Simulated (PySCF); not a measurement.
**AlHCl2 (SMILES [H][Al]([Cl])[Cl]) at 3 levels**

Aim: a comparison of 3 runs (B3LYP/STO-3G, UPBE0/STO-3G, r2SCAN/STO-3G) of AlHCl2. 

Program for the calculation: PySCF 2.14.0.

3 further runs of the same task are left out: 3 set aside as unsound or not needed.

## (1) The structure to begin with

The species is AlHCl2 (4 atoms), meant as a singlet with charge 0. As SMILES, `[H][Al]([Cl])[Cl]`. The Al1–H4 distance was set to 1.826 Å, away from the relaxed value.

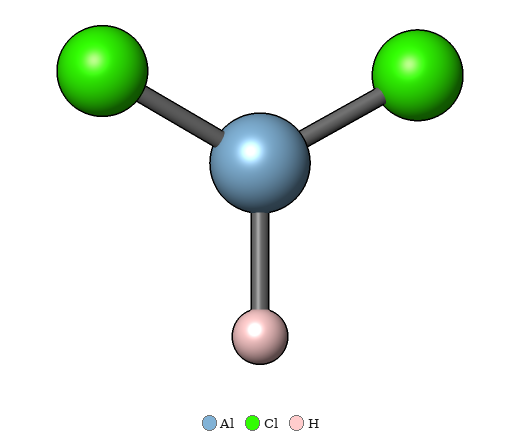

The structure, seen from a chosen angle (aluminium light blue, chlorine green, hydrogen pink).

## (2) The energy at B3LYP/STO-3G (run 1)

Contents of calc.py:

```python
from pyscf import gto, dft

mol = gto.M(
    atom='''
Al     0.108376     0.180523    -0.000900
Cl     2.127976     0.078583     0.013800
Cl    -0.939554     1.911073    -0.016310
H     -0.828410    -1.386630     0.001980
''',
    verbose=3,
    charge=0,
    max_memory=1860,
    basis='sto-3g',
    spin=0,
)

ks = dft.RKS(mol, xc='b3lyp')
ks.grids.level = 5
ks.conv_tol = 1e-10
ks.kernel()
if not ks.converged:
    ks = ks.newton().run(ks.mo_coeff, ks.mo_occ)

e_final = ks.e_tot
print(f'total energy: {e_final:.8f} hartree')
```

Run with:

```bash
$ OMP_NUM_THREADS=1 python calc.py
```

The log of the run:

```text
converged SCF energy = -1150.60128669493
total energy: -1150.60128669 hartree
```

Run time: 3.6 s. Hardware: 1 thread of Arm Neoverse V1, shared host; peak memory 0.23 GiB.

## (3) The energy at UPBE0/STO-3G (run 2)

Contents of input.py:

```python
from pyscf import gto, dft

system = gto.Mole()
system.atom = '''
Al     0.204801     0.341139    -0.001701
Cl     4.021292     0.148500     0.026078
Cl    -1.775500     3.611405    -0.030821
H     -1.565468    -2.620351     0.003742
'''
system.basis = 'sto-3g'
system.unit = 'bohr'
system.verbose = 3
system.max_memory = 1860
system.build()

mf = dft.UKS(system)
mf.xc = 'pbe0'
mf.conv_tol = 1e-10
mf.grids.level = 5
mf.kernel()
if not mf.converged:
    mf = mf.newton().run(mf.mo_coeff, mf.mo_occ)
for _ in range(3):
    mo, _, stable, _ = mf.stability(return_status=True)
    if stable:
        break
    mf.kernel(mf.make_rdm1(mo, mf.mo_occ))

e_final = mf.e_tot
print('Final energy', e_final)
```

Run with:

```bash
$ OMP_NUM_THREADS=1 python input.py
```

The log of the run:

```text
converged SCF energy = -1150.22929430044  <S^2> = 3.2969183e-12  2S+1 = 1
<class 'pyscf.dft.uks.UKS'> wavefunction is stable in the internal stability analysis
Final energy -1150.2292943004381
```

It took 15 s on 1 thread of Arm Neoverse V1, shared host; peak memory 0.37 GiB.

## (4) A single-point energy at r2SCAN/STO-3G (run 3)

Contents of input.py:

```python
from pyscf import gto, dft

system = gto.M(
    atom='''
Al     0.204801     0.341139    -0.001701
Cl     4.021292     0.148500     0.026078
Cl    -1.775500     3.611405    -0.030821
H     -1.565468    -2.620351     0.003742
''',
    basis='sto-3g',
    max_memory=1860,
    charge=0,
    spin=0,
    verbose=3,
    unit='bohr',
)

mf = dft.RKS(system)
mf.xc = 'r2scan'
mf.conv_tol = 1e-10
mf.grids.level = 5
mf.kernel()
if not mf.converged:
    mf = mf.newton().run(mf.mo_coeff, mf.mo_occ)

e_tot = mf.e_tot
print(f'total energy: {e_tot:.8f} hartree')
```

Run with:

```bash
$ OMP_NUM_THREADS=1 python input.py
```

The log of the run:

```text
converged SCF energy = -1150.56900020483
total energy: -1150.56900020 hartree
```

Wall time 4.8 s (1 thread of Arm Neoverse V1, shared host); peak memory 0.23 GiB.

## (5) All runs side by side

```csv
run,level,follow instability,energy (Eh),dipole moment (D),HOMO energy (eV),LUMO energy (eV),wall time
1,B3LYP/STO-3G,–,-1150.601287,1.48,-6.28,2.52,3.6 s
2,UPBE0/STO-3G,yes,-1150.229294,1.59,-6.54,2.79,15 s
3,r2SCAN/STO-3G,–,-1150.569000,1.45,-5.51,2.14,4.8 s
```

## (6) Results

| quantity | value |
| --- | --- |
| run 3: total energy | -1150.56900 Eh |
| run 3: dipole moment | 1.45 D |
| run 3: HOMO energy | -5.51 eV |
| run 3: LUMO energy | 2.14 eV |
| run 3: HOMO–LUMO gap | 7.65 eV |

**Reading.** The dipole moment (its size) runs from 1.45 D (r2SCAN/STO-3G) to 1.59 D (UPBE0/STO-3G). The HOMO–LUMO gap runs from 7.65 eV (r2SCAN/STO-3G) to 9.33 eV (UPBE0/STO-3G). Totals of different functionals can't be ranked against each other. In runs 1, 2, 3 the basis is minimal, so the values are rough. All runs together took 23 s, the longest 15 s.
